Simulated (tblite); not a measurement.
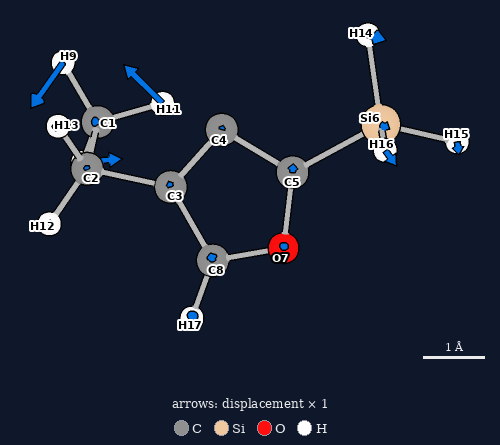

A relaxation of C6H9OSi (multiplicity 2). The starting structure is drawn; blue arrows show the displacements, at their true length. The two geometries are superimposed by the best rigid fit.

Style: ball-and-stick. Shown at a tilt.

Theory: GFN2-xTB geometry optimisation, gas phase (tblite 0.8.0). 

> Which element moves most?

Hydrogen: up to 1.05 Å, against 0.19 Å for silicon.

> Describe the change and its energy.

Over 100 geometry steps the energy falls by 0.613 eV. An H atom moves most after the best rigid fit: 1.05 Å. By element the largest moves are H 1.05 Å, Si 0.19 Å, C 0.18 Å, O 0.15 Å. Some distances before and after: C–O 1.294 → 1.347 Å, C–O 1.319 → 1.368 Å, C–H 1.126 → 1.087 Å, C–Si 1.837 → 1.870 Å. Among the angles between lasting bonds that change: C–C–Si 122.7° → 134.3°, Si–C–O 129.0° → 118.6°, O–C–H 124.9° → 117.2°. Among other motions, torsion angles change about C–C by about 45°.

The GFN2-xTB geometry optimisation behind this (17 atoms in its input) took 0.41 s on one thread of AMD EPYC 9R45, with a peak memory of 0.18 GiB. The host was shared with other jobs.
